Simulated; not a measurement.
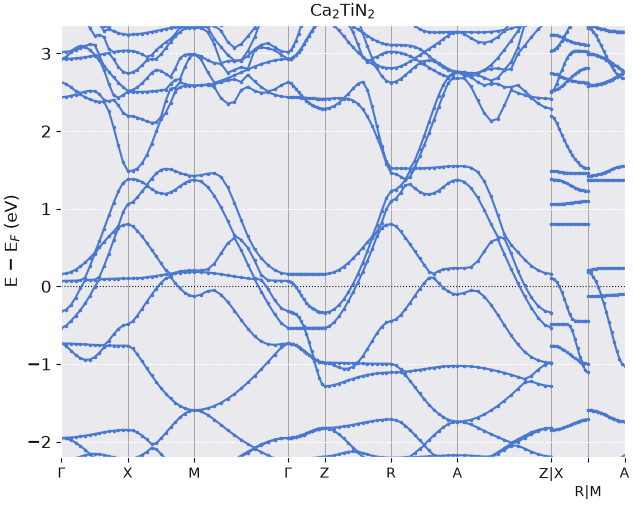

Band structure. Energies are counted from the Fermi level.

Q: Which Bravais lattice do the labels of the path belong to?

A: A primitive tetragonal lattice: the path Γ–X–M–Γ–Z–R–A–Z|X–R|M–A runs through the special points of its Brillouin zone.

The input:

```
crystal:
  lattice:
    - [4.4339005214, 0.0, 0.0]
    - [0.0, 4.4339005214, 0.0]
    - [0.0, 0.0, 8.0383065866]
  atoms:
    - { symbol: Ca, position: [0.0, 0.0, 0.0] }
    - { symbol: Ca, position: [0.5, 0.5, 0.5] }
    - { symbol: Ti, position: [0.5, 0.5, 0.0] }
    - { symbol: "N", position: [0.5, 0.5, 0.7726963657] }
    - { symbol: "N", position: [0.5, 0.5, 0.2273036343] }
basis:
  ecutwfc: 420
kpoints:
  mp_grid: { grid: [8, 8, 6] }
  band_path:
    path:
      - [[0.0, 0.0, 0.0], [0.0, 0.5, 0.0], [0.5, 0.5, 0.0], [0.0, 0.0, 0.0], [0.0, 0.0, 0.5], [0.0, 0.5, 0.5], [0.5, 0.5, 0.5], [0.0, 0.0, 0.5]]
      - [[0.0, 0.5, 0.0], [0.0, 0.5, 0.5]]
      - [[0.5, 0.5, 0.0], [0.5, 0.5, 0.5]]
    npoints: 14
hamiltonian:
  xc: pbe
scf:
  occupations: { method: gaussian, width: 0.1 }
  n_extra_bands: 12
output:
  forces: true
  stress: true
  eigenvalues: true
  populations: true
  dos: { projected: true, de: 0.02, nscf_kmesh: { grid: [10, 10, 8] } }
  bader: true
  write_density: true
  write_potential: true
  elf: true
  volumetric_format: npy
```

Launched with:
```bash
dft run input.yaml --threads 1 --pin off --max-ram 2560MiB --backend cpu --events-out ev --progress --plain --runs-dir out
```

Q: Is there a gap at the Fermi level?

A: A metal: 4 bands cross the Fermi level along this path.

Q: Which levels at A lie nearest to the Fermi level?

A: At A the nearest levels lie 0.10 eV below and 0.23 eV above the Fermi level.

Q: On which lines of the path do bands cross the Fermi level?

A: Bands cross the Fermi level on every line of the path.

The structure is an invented one, so it need not be a known or stable phase.

Timing: the PBE single point behind this (5 atoms in its input) took 2 min on one thread of AMD EPYC (Zen 3), with a peak memory of 0.69 GiB. The host was shared, and the program was a development build.
